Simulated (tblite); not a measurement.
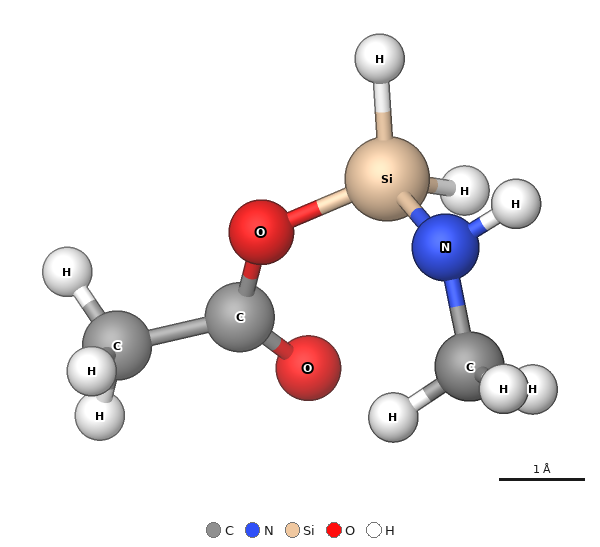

*The input geometry (ball-and-stick view, seen at a tilt).*

# Geometry relaxation of C$_{3}$H$_{9}$NO$_{2}$Si

System: C$_{3}$H$_{9}$NO$_{2}$Si, SMILES CN[SiH2]OC(C)=O.
Method: GFN2-xTB geometry optimisation, gas phase (tblite 0.8.0).

The input:
```
{"job": {"xc": "GFN2-xTB", "basis": "xTB", "kind": "relax"}, "charge": 0, "multiplicity": 1}
C     -2.082400     0.611700    -0.673900
N     -1.935300    -0.285000     0.446200
Si    -0.578100    -1.311700     0.680500
O      0.745100    -0.354300     0.857500
C      1.550100     0.009600    -0.146800
C      2.644700     0.891500     0.361400
O      1.434500    -0.299100    -1.334700
H     -1.269400     1.349000    -0.719800
H     -2.134600     0.067100    -1.621400
H     -3.027700     1.176400    -0.556800
H     -2.767000    -0.869700     0.522800
H     -0.846800    -2.075700     1.917800
H     -0.509300    -2.237900    -0.455700
H      3.300900     1.190500    -0.468300
H      2.219200     1.800800     0.815500
H      3.248400     0.345800     1.106500
```

The first line tells a small driver script what to run in tblite; the rest is the geometry in Å.

Machine: 1 CPU thread, shared host.

Launch command:
```bash
OMP_NUM_THREADS=1 python <driver script> task.json out
```

Output:
```
step      E/eV     max force
  0    -649.49517    2.684
  1    -649.55097    3.052
  2    -649.61185    0.440
  3    -649.63270    0.385
  4    -649.66266    0.680
  5    -649.68404    0.638
  6    -649.70990    0.388
  7    -649.72370    0.322
  8    -649.73293    0.274
  9    -649.73915    0.228
 10    -649.74407    0.215
 11    -649.74724    0.130
 12    -649.74951    0.120
 13    -649.75151    0.109
 14    -649.75338    0.115
 15    -649.75494    0.087
 16    -649.75624    0.095
 17    -649.75739    0.084
 18    -649.75844    0.086
 19    -649.75949    0.073
 20    -649.76076    0.092
 21    -649.76235    0.093
 22    -649.76401    0.091
 23    -649.76539    0.093
 24    -649.76655    0.095
 25    -649.76780    0.097
 26    -649.76919    0.089
 27    -649.77038    0.075
 28    -649.77124    0.083
 29    -649.77211    0.098
 30    -649.77344    0.108
 31    -649.77537    0.125
 32    -649.77740    0.113
 33    -649.77882    0.105
 34    -649.77973    0.085
 35    -649.78065    0.100
 36    -649.78172    0.099
 37    -649.78267    0.078
 38    -649.78338    0.060
 39    -649.78401    0.091
 40    -649.78458    0.087
 41    -649.78510    0.064
 42    -649.78544    0.034
 43    -649.78544    0.034
 44    -649.78555    0.028
 45    -649.78589    0.055
 46    -649.78599    0.079
 47    -649.78622    0.075
 48    -649.78671    0.048
 49    -649.78691    0.047
 50    -649.78721    0.054
 51    -649.78746    0.060
 52    -649.78771    0.048
 53    -649.78794    0.048
 54    -649.78819    0.049
 55    -649.78847    0.066
 56    -649.78875    0.057
 57    -649.78896    0.034
 58    -649.78911    0.034
 59    -649.78924    0.035
 60    -649.78938    0.045
 61    -649.78955    0.039
 62    -649.78970    0.027
 63    -649.78982    0.025
 64    -649.78991    0.025
 65    -649.79002    0.031
 66    -649.79013    0.027
 67    -649.79020    0.020
 68    -649.79025    0.017
 69    -649.79029    0.018
 70    -649.79036    0.025
 71    -649.79045    0.028
 72    -649.79057    0.029
 73    -649.79067    0.024
 74    -649.79078    0.024
 75    -649.79092    0.026
 76    -649.79106    0.028
 77    -649.79118    0.028
 78    -649.79129    0.025
 79    -649.79142    0.031
 80    -649.79161    0.043
 81    -649.79190    0.047
 82    -649.79215    0.043
 83    -649.79233    0.032
 84    -649.79248    0.036
 85    -649.79263    0.051
 86    -649.79283    0.065
 87    -649.79312    0.058
 88    -649.79348    0.041
 89    -649.79365    0.029
 90    -649.79382    0.032
 91    -649.79404    0.036
 92    -649.79427    0.041
 93    -649.79450    0.039
 94    -649.79464    0.028
 95    -649.79479    0.025
 96    -649.79489    0.035
 97    -649.79509    0.039
 98    -649.79524    0.034
 99    -649.79535    0.020
100    -649.79541    0.019
101    -649.79546    0.027
102    -649.79554    0.033
103    -649.79569    0.031
104    -649.79584    0.022
105    -649.79593    0.021
106    -649.79600    0.015
107    -649.79605    0.015
108    -649.79609    0.013
109    -649.79613    0.017
110    -649.79617    0.015
111    -649.79621    0.025
112    -649.79624    0.014
113    -649.79627    0.014
114    -649.79632    0.018
115    -649.79638    0.017
116    -649.79645    0.017
117    -649.79651    0.018
118    -649.79657    0.024
119    -649.79663    0.026
120    -649.79672    0.023
121    -649.79685    0.020
122    -649.79697    0.019
123    -649.79706    0.018
124    -649.79711    0.015
125    -649.79715    0.013
126    -649.79719    0.012
127    -649.79722    0.013
128    -649.79724    0.013
129    -649.79726    0.012
130    -649.79729    0.012
131    -649.79732    0.015
132    -649.79736    0.013
133    -649.79738    0.010
134    -649.79739    0.009
135    -649.79741    0.011
136    -649.79744    0.014
137    -649.79747    0.015
138    -649.79750    0.012
139    -649.79754    0.014
140    -649.79758    0.017
141    -649.79764    0.023
142    -649.79773    0.029
143    -649.79782    0.023
144    -649.79790    0.019
145    -649.79796    0.022
146    -649.79804    0.025
147    -649.79813    0.026
148    -649.79821    0.020
149    -649.79827    0.017
150    -649.79831    0.011
151    -649.79833    0.012
152    -649.79834    0.014
153    -649.79835    0.008
154    -649.79836    0.008
155    -649.79838    0.008
156    -649.79838    0.007
157    -649.79839    0.007
158    -649.79840    0.007
159    -649.79841    0.006
160    -649.79842    0.006
161    -649.79842    0.005
162    -649.79843    0.006
163    -649.79844    0.005
164    -649.79844    0.007
165    -649.79845    0.009
166    -649.79847    0.012
167    -649.79849    0.017
168    -649.79851    0.017
169    -649.79855    0.013
170    -649.79857    0.012
171    -649.79859    0.010
172    -649.79861    0.015
173    -649.79863    0.011
174    -649.79864    0.010
175    -649.79865    0.009
176    -649.79866    0.005
177    -649.79867    0.005
178    -649.79867    0.005
179    -649.79867    0.003
```

Trajectory as extended XYZ (Å, eV, eV/Å), 12 frames, from step=0 to step=179:
```
16
Properties=species:S:1:pos:R:3:forces:R:3 step=0 energy=-649.49517
C    -2.0824    0.6117   -0.6739   -0.5090   0.5890  -0.2020
N    -1.9353   -0.2850    0.4462   -0.3450  -0.3490   0.2970
Si   -0.5781   -1.3117    0.6805   -0.5760  -0.6860  -0.0870
O     0.7451   -0.3543    0.8575    0.2960  -0.1850  -0.8100
C     1.5501    0.0096   -0.1468   -0.1300  -0.2770  -1.7260
C     2.6447    0.8915    0.3614    0.7110   0.4190  -0.0110
O     1.4345   -0.2991   -1.3347   -0.1750   0.3580   2.6540
H    -1.2694    1.3490   -0.7198   -0.0980  -0.4170   0.0910
H    -2.1346    0.0671   -1.6214    0.1070   0.1370  -0.0920
H    -3.0277    1.1764   -0.5568    0.3680  -0.1770  -0.0420
H    -2.7670   -0.8697    0.5228    0.0240   0.4560   0.0810
H    -0.8468   -2.0757    1.9178    0.3490   0.4340  -0.2340
H    -0.5093   -2.2379   -0.4557    0.4070  -0.0350   0.0850
H     3.3009    1.1905   -0.4683   -0.2240  -0.1110   0.2510
H     2.2192    1.8008    0.8155    0.1630  -0.4650  -0.0410
H     3.2484    0.3458    1.1065   -0.3660   0.3110  -0.2130
16
Properties=species:S:1:pos:R:3:forces:R:3 step=16 energy=-649.75624
C    -2.1038    0.6091   -0.6921    0.0150   0.0130   0.0060
N    -1.9798   -0.3510    0.3894    0.0030   0.0160   0.0150
Si   -0.6177   -1.3745    0.6098    0.0390   0.0180   0.0070
O     0.7141   -0.3991    0.8083    0.0240   0.0300  -0.0280
C     1.5321    0.0147   -0.1458    0.0310   0.0260  -0.0130
C     2.6474    0.8904    0.3703   -0.0490  -0.0180  -0.0150
O     1.3949   -0.2759   -1.3040   -0.0460  -0.0040  -0.0250
H    -1.2379    1.2682   -0.6722    0.0560  -0.0200  -0.0480
H    -2.1524    0.1356   -1.6776   -0.0110   0.0120   0.0090
H    -2.9982    1.2152   -0.5526   -0.0080   0.0030   0.0380
H    -2.8710   -0.7570    0.6276   -0.0330  -0.0220  -0.0230
H    -0.7175   -1.9491    1.9403   -0.0190  -0.0070   0.0120
H    -0.3406   -2.3226   -0.4653    0.0090  -0.0570   0.0180
H     3.2852    1.1786   -0.4627   -0.0090   0.0090   0.0940
H     2.2132    1.7741    0.8361    0.0570  -0.0360   0.0020
H     3.2245    0.3522    1.1212   -0.0600   0.0380  -0.0470
16
Properties=species:S:1:pos:R:3:forces:R:3 step=32 energy=-649.77740
C    -2.0729    0.6102   -0.6862    0.0200   0.0240  -0.0510
N    -1.9745   -0.3844    0.3667   -0.0300  -0.0140  -0.0680
Si   -0.6067   -1.3939    0.6265   -0.0980  -0.0340   0.0360
O     0.7063   -0.3956    0.7573   -0.0020   0.0210   0.0860
C     1.4986    0.0659   -0.1958   -0.0260  -0.0900  -0.0020
C     2.6190    0.8941    0.3701    0.0200   0.0040  -0.0080
O     1.3379   -0.1685   -1.3626   -0.0310   0.0250  -0.0480
H    -1.1345    1.1589   -0.7449   -0.0040  -0.0210   0.0160
H    -2.2600    0.1671   -1.6699   -0.0300  -0.0010   0.0140
H    -2.8777    1.3172   -0.4657    0.0750  -0.0730   0.0430
H    -2.8746   -0.8064    0.5461    0.0380   0.0050   0.0060
H    -0.7137   -1.8934    1.9917    0.0170   0.0310  -0.0490
H    -0.2951   -2.4302   -0.3598   -0.0350   0.0300  -0.0050
H     3.2952    1.2003   -0.4202    0.0300   0.0300  -0.0280
H     2.1983    1.7655    0.8644    0.0140   0.0420   0.0250
H     3.1466    0.3021    1.1128    0.0420   0.0190   0.0320
16
Properties=species:S:1:pos:R:3:forces:R:3 step=48 energy=-649.78671
C    -2.0543    0.6052   -0.6979   -0.0080  -0.0150  -0.0110
N    -1.9762   -0.4149    0.3295    0.0000   0.0060   0.0080
Si   -0.6110   -1.4069    0.6374    0.0090  -0.0120   0.0100
O     0.7124   -0.4177    0.7732    0.0210   0.0200   0.0250
C     1.4788    0.0791   -0.1834    0.0040   0.0160   0.0200
C     2.6148    0.8994    0.3726    0.0080  -0.0050   0.0030
O     1.2834   -0.1057   -1.3542   -0.0310  -0.0140  -0.0340
H    -1.0808    1.0805   -0.7974   -0.0380  -0.0070  -0.0140
H    -2.3351    0.1962   -1.6734    0.0070   0.0020  -0.0050
H    -2.7914    1.3599   -0.4144    0.0400  -0.0030   0.0160
H    -2.8780   -0.8330    0.5040   -0.0040   0.0250  -0.0100
H    -0.7112   -1.8670    2.0141   -0.0140  -0.0110  -0.0070
H    -0.3044   -2.4564   -0.3340    0.0080  -0.0050  -0.0130
H     3.2828    1.2060   -0.4268   -0.0180   0.0020  -0.0040
H     2.2089    1.7762    0.8731    0.0030  -0.0080  -0.0010
H     3.1537    0.3080    1.1083    0.0130   0.0080   0.0170
16
Properties=species:S:1:pos:R:3:forces:R:3 step=65 energy=-649.79002
C    -2.0475    0.6015   -0.7110    0.0030   0.0040  -0.0040
N    -1.9611   -0.4093    0.3253   -0.0120   0.0080  -0.0110
Si   -0.6037   -1.4109    0.6378   -0.0210   0.0030  -0.0020
O     0.7217   -0.4252    0.8204    0.0140  -0.0060   0.0110
C     1.4650    0.0766   -0.1507   -0.0180   0.0250  -0.0050
C     2.6125    0.9010    0.3719    0.0040   0.0010  -0.0010
O     1.2342   -0.1022   -1.3171    0.0050  -0.0060  -0.0170
H    -1.0684    1.0521   -0.8517   -0.0020  -0.0090  -0.0080
H    -2.3728    0.1920   -1.6727    0.0010  -0.0080   0.0220
H    -2.7524    1.3789   -0.4075    0.0180  -0.0050   0.0010
H    -2.8670   -0.8108    0.5157    0.0010  -0.0060   0.0040
H    -0.7458   -1.9063    1.9980    0.0080   0.0040  -0.0050
H    -0.2668   -2.4344   -0.3511   -0.0070  -0.0080  -0.0020
H     3.2552    1.2053   -0.4485   -0.0030   0.0080  -0.0040
H     2.2130    1.7799    0.8741    0.0120  -0.0040   0.0090
H     3.1762    0.3208    1.0978   -0.0030   0.0000   0.0140
16
Properties=species:S:1:pos:R:3:forces:R:3 step=81 energy=-649.79190
C    -2.0362    0.5857   -0.7261   -0.0040   0.0030  -0.0010
N    -1.9557   -0.4014    0.3326    0.0070  -0.0240   0.0170
Si   -0.6065   -1.4145    0.6383    0.0250  -0.0310   0.0000
O     0.7264   -0.4364    0.8275    0.0000  -0.0200  -0.0290
C     1.4539    0.0945   -0.1403    0.0170   0.0030   0.0200
C     2.6088    0.9089    0.3835   -0.0030   0.0020  -0.0020
O     1.2108   -0.0569   -1.3084   -0.0100  -0.0060  -0.0070
H    -1.0414    0.9669   -0.9374    0.0030  -0.0020  -0.0090
H    -2.4426    0.1683   -1.6514   -0.0120   0.0020  -0.0180
H    -2.6700    1.4154   -0.4076   -0.0200   0.0180   0.0010
H    -2.8639   -0.7902    0.5380   -0.0100   0.0170   0.0120
H    -0.7411   -1.9243    1.9952    0.0030   0.0220  -0.0360
H    -0.2906   -2.4316   -0.3679    0.0110   0.0250   0.0380
H     3.2366    1.2281   -0.4435    0.0070  -0.0020   0.0180
H     2.2208    1.7807    0.9069   -0.0030  -0.0170   0.0060
H     3.1831    0.3156    1.0911   -0.0110   0.0090  -0.0100
16
Properties=species:S:1:pos:R:3:forces:R:3 step=97 energy=-649.79509
C    -2.0383    0.5583   -0.7593   -0.0070   0.0250  -0.0290
N    -1.9351   -0.3932    0.3299   -0.0090   0.0130   0.0040
Si   -0.6007   -1.4250    0.6279    0.0100  -0.0010   0.0020
O     0.7511   -0.4740    0.8090    0.0150   0.0070  -0.0290
C     1.4526    0.1154   -0.1427    0.0340   0.0130   0.0040
C     2.6045    0.9144    0.4094    0.0150   0.0100   0.0100
O     1.1908    0.0269   -1.3136   -0.0110  -0.0150   0.0210
H    -1.0424    0.8275   -1.0996   -0.0150  -0.0060   0.0000
H    -2.5882    0.1494   -1.6119   -0.0050  -0.0010   0.0010
H    -2.5491    1.4618   -0.4168   -0.0080  -0.0120   0.0020
H    -2.8453   -0.7164    0.6205   -0.0010  -0.0110   0.0060
H    -0.7364   -1.9183    1.9882   -0.0040  -0.0090   0.0040
H    -0.2927   -2.4472   -0.3727   -0.0110  -0.0010   0.0000
H     3.2273    1.2817   -0.4012   -0.0080  -0.0100   0.0090
H     2.2084    1.7541    0.9773    0.0020  -0.0050   0.0010
H     3.1860    0.2935    1.0863    0.0050   0.0040  -0.0060
16
Properties=species:S:1:pos:R:3:forces:R:3 step=113 energy=-649.79627
C    -2.0578    0.5521   -0.7730    0.0000   0.0030  -0.0070
N    -1.9299   -0.3827    0.3291    0.0030   0.0080   0.0050
Si   -0.5974   -1.4198    0.6230    0.0060   0.0050  -0.0020
O     0.7675   -0.4868    0.8040    0.0000   0.0100   0.0020
C     1.4689    0.1166   -0.1393    0.0030   0.0020   0.0060
C     2.6179    0.9149    0.4219   -0.0050  -0.0080  -0.0010
O     1.2049    0.0403   -1.3104    0.0030   0.0030  -0.0010
H    -1.0712    0.8065   -1.1493    0.0000  -0.0110   0.0040
H    -2.6399    0.1338   -1.5994    0.0030  -0.0010  -0.0030
H    -2.5499    1.4657   -0.4295   -0.0050  -0.0110   0.0010
H    -2.8339   -0.7001    0.6445   -0.0010   0.0010   0.0070
H    -0.7366   -1.9150    1.9831    0.0020   0.0030  -0.0070
H    -0.3092   -2.4471   -0.3785    0.0010   0.0080  -0.0020
H     3.2356    1.2964   -0.3859   -0.0100  -0.0010   0.0090
H     2.2159    1.7436    1.0020    0.0100  -0.0080  -0.0050
H     3.2076    0.2904    1.0883   -0.0090  -0.0030  -0.0050
16
Properties=species:S:1:pos:R:3:forces:R:3 step=130 energy=-649.79729
C    -2.0830    0.5333   -0.7880   -0.0010   0.0060  -0.0010
N    -1.9325   -0.3647    0.3413    0.0080   0.0030   0.0000
Si   -0.5959   -1.4012    0.6164    0.0070  -0.0070   0.0000
O     0.7654   -0.4654    0.8072    0.0020  -0.0020  -0.0040
C     1.4774    0.1290   -0.1338    0.0070   0.0030   0.0090
C     2.6364    0.9067    0.4344    0.0020   0.0010   0.0000
O     1.2165    0.0562   -1.3057   -0.0020   0.0110   0.0000
H    -1.1024    0.7816   -1.1839    0.0030  -0.0030   0.0020
H    -2.6726    0.0861   -1.5938    0.0020  -0.0060  -0.0010
H    -2.5771    1.4531   -0.4660   -0.0060   0.0040  -0.0010
H    -2.8285   -0.6682    0.6907   -0.0120  -0.0020  -0.0020
H    -0.7274   -1.9183    1.9685   -0.0040   0.0020  -0.0030
H    -0.3087   -2.4064   -0.4070   -0.0010  -0.0010   0.0060
H     3.2511    1.3030   -0.3680   -0.0030  -0.0050  -0.0060
H     2.2480    1.7240    1.0388    0.0000  -0.0030   0.0030
H     3.2259    0.2601    1.0798   -0.0020   0.0000  -0.0040
16
Properties=species:S:1:pos:R:3:forces:R:3 step=146 energy=-649.79804
C    -2.0957    0.5209   -0.7997    0.0010  -0.0040  -0.0040
N    -1.9323   -0.3528    0.3478   -0.0050  -0.0030  -0.0140
Si   -0.5962   -1.3926    0.6170   -0.0030   0.0090   0.0070
O     0.7719   -0.4661    0.8042    0.0140  -0.0030   0.0200
C     1.4732    0.1529   -0.1287   -0.0080  -0.0120  -0.0170
C     2.6550    0.8949    0.4397    0.0000   0.0030   0.0020
O     1.1864    0.1266   -1.2966    0.0070   0.0090   0.0000
H    -1.1165    0.7861   -1.1894   -0.0180   0.0050   0.0050
H    -2.6637    0.0425   -1.6037    0.0030   0.0060   0.0090
H    -2.6186    1.4327   -0.5000    0.0140  -0.0160  -0.0030
H    -2.8255   -0.6567    0.7061    0.0030   0.0030  -0.0100
H    -0.7331   -1.9048    1.9702    0.0070  -0.0020   0.0020
H    -0.3109   -2.4040   -0.4017   -0.0050   0.0120   0.0040
H     3.2631    1.2992   -0.3635    0.0000   0.0020  -0.0130
H     2.2906    1.7044    1.0683   -0.0040   0.0090   0.0100
H     3.2447    0.2256    1.0605   -0.0060  -0.0160   0.0020
16
Properties=species:S:1:pos:R:3:forces:R:3 step=162 energy=-649.79843
C    -2.1036    0.5099   -0.8121   -0.0020  -0.0010   0.0010
N    -1.9314   -0.3475    0.3463   -0.0030  -0.0020  -0.0020
Si   -0.5943   -1.3843    0.6215   -0.0010   0.0020   0.0000
O     0.7808   -0.4681    0.8099    0.0000   0.0040   0.0000
C     1.4687    0.1686   -0.1212   -0.0010   0.0000  -0.0050
C     2.6658    0.8880    0.4442   -0.0010   0.0010   0.0010
O     1.1609    0.1735   -1.2841    0.0050   0.0000   0.0040
H    -1.1285    0.7748   -1.2105   -0.0010   0.0000   0.0000
H    -2.6747    0.0186   -1.6056   -0.0010   0.0000  -0.0010
H    -2.6281    1.4230   -0.5215    0.0000   0.0010   0.0020
H    -2.8226   -0.6466    0.7131    0.0030  -0.0010  -0.0010
H    -0.7280   -1.8980    1.9743   -0.0020   0.0010   0.0020
H    -0.3124   -2.3924   -0.4008    0.0020  -0.0020   0.0000
H     3.2665    1.3018   -0.3600   -0.0010  -0.0010   0.0000
H     2.3180    1.6888    1.0937    0.0020   0.0000   0.0020
H     3.2553    0.1989    1.0437    0.0000  -0.0010  -0.0030
16
Properties=species:S:1:pos:R:3:forces:R:3 step=179 energy=-649.79867
C    -2.1141    0.5054   -0.8177    0.0010  -0.0010   0.0020
N    -1.9417   -0.3559    0.3377    0.0020  -0.0010   0.0000
Si   -0.5942   -1.3744    0.6273    0.0000  -0.0010   0.0000
O     0.7728   -0.4460    0.8148   -0.0010  -0.0010  -0.0010
C     1.4663    0.1832   -0.1174   -0.0010  -0.0020  -0.0020
C     2.6776    0.8812    0.4446    0.0010  -0.0010   0.0000
O     1.1549    0.1949   -1.2792    0.0010   0.0000   0.0020
H    -1.1389    0.7735   -1.2138    0.0000   0.0000   0.0010
H    -2.6829    0.0156   -1.6138   -0.0010   0.0010   0.0010
H    -2.6406    1.4165   -0.5243   -0.0020  -0.0010  -0.0010
H    -2.8320   -0.6651    0.6983    0.0010   0.0020  -0.0020
H    -0.7298   -1.8800    1.9833   -0.0010   0.0030  -0.0010
H    -0.2947   -2.3885   -0.3847   -0.0010   0.0030   0.0010
H     3.2695    1.3056   -0.3605    0.0000   0.0030  -0.0010
H     2.3501    1.6703    1.1183   -0.0030  -0.0010   0.0000
H     3.2701    0.1726    1.0179    0.0020  -0.0020  -0.0010
```

Summary:

```json
{"quantity": "outcome", "value": "converged"}
{"quantity": "total energy", "value": "−649.7987 eV"}
{"quantity": "wall time", "value": "1.5 s"}
{"quantity": "peak memory", "value": "0.18 GiB"}
```

Hardware: one thread of Arm Neoverse N1. The machine was shared with other jobs.
